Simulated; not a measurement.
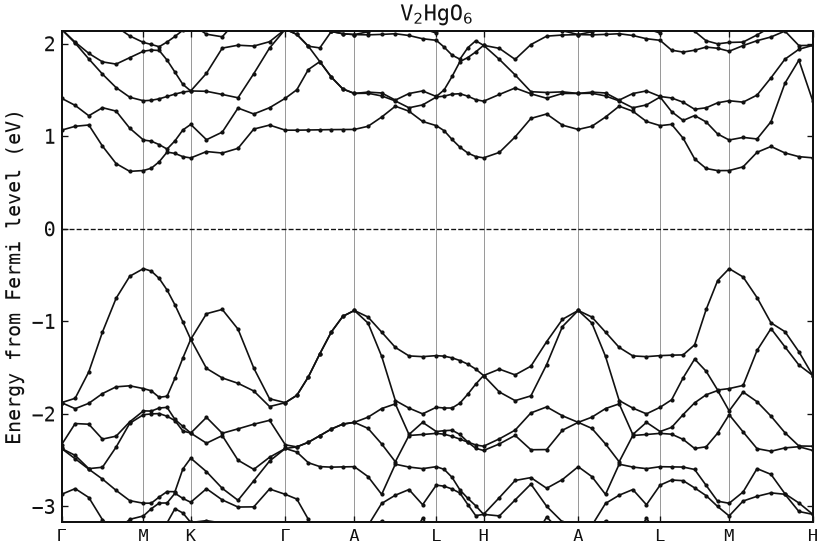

The picture comes from a calculation with the program.

Band structure. Energies are counted from the Fermi level. The path runs straight from each named point to the next. The path has few k points, so lines between them are rough.

This input was run:

```
crystal:
  lattice:
    - [4.59562952, 0.0, 0.0]
    - [-2.29781426, 3.97993478, 0.0]
    - [0.0, 0.0, 4.72363865]
  atoms:
    - { symbol: Hg, position: [0.0, 0.0, 0.0] }
    - { symbol: V, position: [0.3333, 0.6667, 0.5] }
    - { symbol: V, position: [0.6667, 0.3333, 0.5] }
    - { symbol: O, position: [0.38, 0.0, 0.2955] }
    - { symbol: O, position: [0.0, 0.38, 0.2955] }
    - { symbol: O, position: [0.62, 0.62, 0.2955] }
    - { symbol: O, position: [0.0, 0.62, 0.7045] }
    - { symbol: O, position: [0.62, 0.0, 0.7045] }
    - { symbol: O, position: [0.38, 0.38, 0.7045] }
  symmetry: { tolerance: 0.0003 }
kpoints:
  mp_grid: { grid: [7, 7, 6], shift: [0, 0, 0] }
  band_path:
    path:
      - [0.0, 0.0, 0.0]
      - [0.5, 2.3e-07, 0.0]
      - [0.33333333, 0.33333357, 0.0]
      - [0.0, 0.0, 0.0]
      - [0.0, 0.0, 0.5]
      - [0.5, 2.3e-07, 0.5]
      - [0.33333333, 0.33333357, 0.5]
      - [0.0, 0.0, 0.5]
      - [0.5, 2.3e-07, 0.5]
      - [0.5, 2.3e-07, 0.0]
      - [0.33333333, 0.33333357, 0.5]
    npoints: 6
magnetization:
  spin_polarized: false
scf:
  occupations: { method: fermi_dirac }
  lower_state_search: "off"
  max_iter: 200
hamiltonian:
  pseudopotentials: { kind: paw }
  xc: pbesol
basis:
  ecutwfc: 420
  fft_grid_basis: typed
output:
  forces: true
  stress: true
  eigenvalues: true
  bader: true
  populations: true
  elf: true
  write_potential: true
  volumetric_format: npy
  dos:
    e_range: [-12, 8]
    de: 0.05
    projected: { site_lists: { Hg: [Hg], O: [O], V: [V] } }
checkpoint:
  read: saved_state
```

Is there a gap? Give its size, its kind and where the band edges lie.

Answer. The bands leave a gap. The gap along this path is 1.05 eV, from the valence-band top at M to the conduction-band bottom between Γ and M; the smallest direct gap, at M, is only slightly larger at 1.06 eV.

How many bands meet at the valence-band top?

Answer. The top valence level at M is a single band, not degenerate (spin aside).

How much do the top valence band and the lowest conduction band disperse along the path?

Answer. The top valence band spans 1.4 eV and the lowest conduction band 0.7 eV.

The structure was built from a prototype or by substitution, so it need not be a known phase. The atoms aren't at rest in this cell (largest force 4.7 eV/Å), so the relaxed material can differ. The cell is at 62 GPa in this functional. Spin-orbit coupling is left out, which matters for Hg.

Time and hardware: the run behind this (9 atoms in its input) took 1.7 min on one thread (processor not recorded). The program was a development build.
